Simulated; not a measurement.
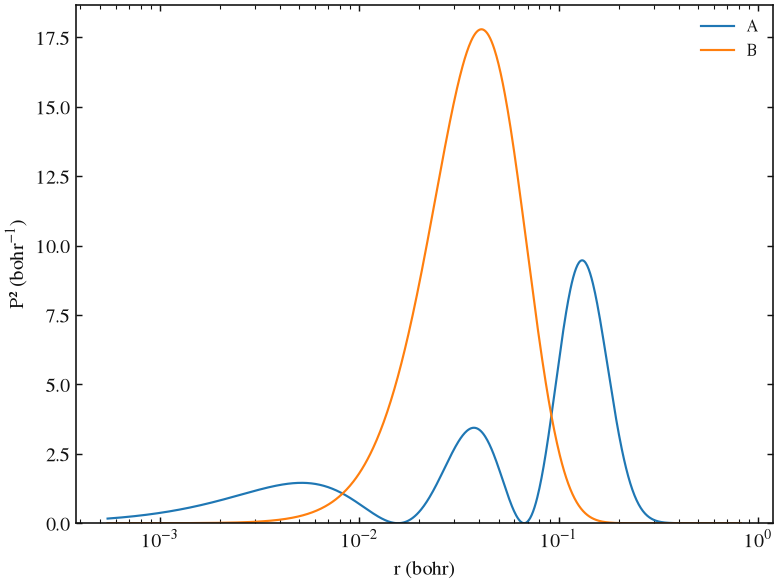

The uranium ion U⁷⁷⁺ in the configuration [Ne] 3s2 3p3. All numbers are computed, not measured: scalar-relativistic Kohn-Sham, BLYP, spin-unpolarised, spherical densities, finite nucleus (the in-house radial solver).

The plot shows the radial probability densities P² of 3s and 2p.

**Which curve belongs to which orbital?**

A is 3s; B is 2p. 2p: outer maximum at 0.0410 bohr, ⟨r⟩ = 0.0527 bohr, 0 nodes, eigenvalue −24.96 keV; 3s: outer maximum at 0.131 bohr, ⟨r⟩ = 0.139 bohr, 2 nodes, eigenvalue −11.46 keV.

The run behind this needed 0.06 s of wall time on one thread (processor not recorded).
